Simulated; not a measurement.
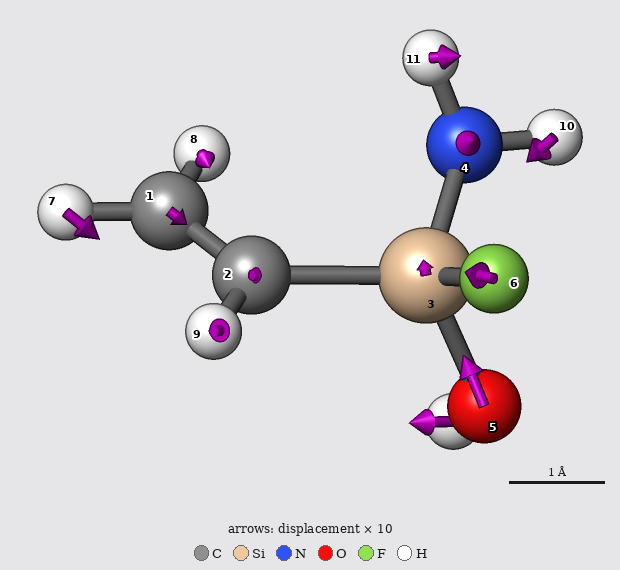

A relaxation of C2H6FNOSi. The starting structure is drawn; purple arrows show the displacements, magnified 10 times. The two geometries are superimposed by the best rigid fit.

Style: ball-and-stick. Shown at a tilt.

The start comes from PBE-D4/def2-SVP.

These are results of an electronic-structure code, RKS PBE0-D4/def2-TZVP, not measurements.

The input:
```yaml
crystal:
  periodic: [false, false, false]
  atoms:
    - {symbol: C, position_ang: [-0.224753, 1.805966, -0.676095]}
    - {symbol: C, position_ang: [-0.717690, 1.019052, 0.302853]}
    - {symbol: Si, position_ang: [-0.146428, -0.729770, 0.594811]}
    - {symbol: N, position_ang: [1.403673, -0.927494, -0.136917]}
    - {symbol: O, position_ang: [-1.178119, -1.925511, 0.046328]}
    - {symbol: F, position_ang: [-0.169251, -0.976220, 2.215416]}
    - {symbol: H, position_ang: [-0.580500, 2.838540, -0.838911]}
    - {symbol: H, position_ang: [0.562338, 1.444488, -1.361142]}
    - {symbol: H, position_ang: [-1.510254, 1.428206, 0.956937]}
    - {symbol: H, position_ang: [1.807625, -1.865131, -0.204621]}
    - {symbol: H, position_ang: [2.132150, -0.234902, 0.053472]}
    - {symbol: H, position_ang: [-1.301691, -1.932425, -0.918133]}
basis:
  gaussian: {orbitals: def2-TZVP}
hamiltonian: {xc: pbe0, dispersion: d4}
relax: {f_tol: 0.005, max_steps: 150}
```

Describe the change and its energy.

Answer. The largest move after the best rigid fit is that of O5, 0.060 Å. By element the largest moves are O 0.060 Å, H 0.058 Å, F 0.046 Å, N 0.037 Å, C 0.025 Å, Si 0.017 Å. Near-neighbour distances that change, for instance: Si3–F6 1.639 → 1.596 Å, Si3–O5 1.672 → 1.636 Å, Si3–N4 1.725 → 1.700 Å, C1–C2 1.349 → 1.331 Å. Among the angles between lasting bonds that change: Si3–O5–H12 114.1° → 116.7°. Over 9 accepted moves (10 points after the start) the energy falls by 10.3 kJ/mol. The largest force component goes from 1.3 to 0.0031 eV/Å. The line search rejected the trial step at point 5 of the run, counted from 0. The run took about 3 core-minutes on a shared host.
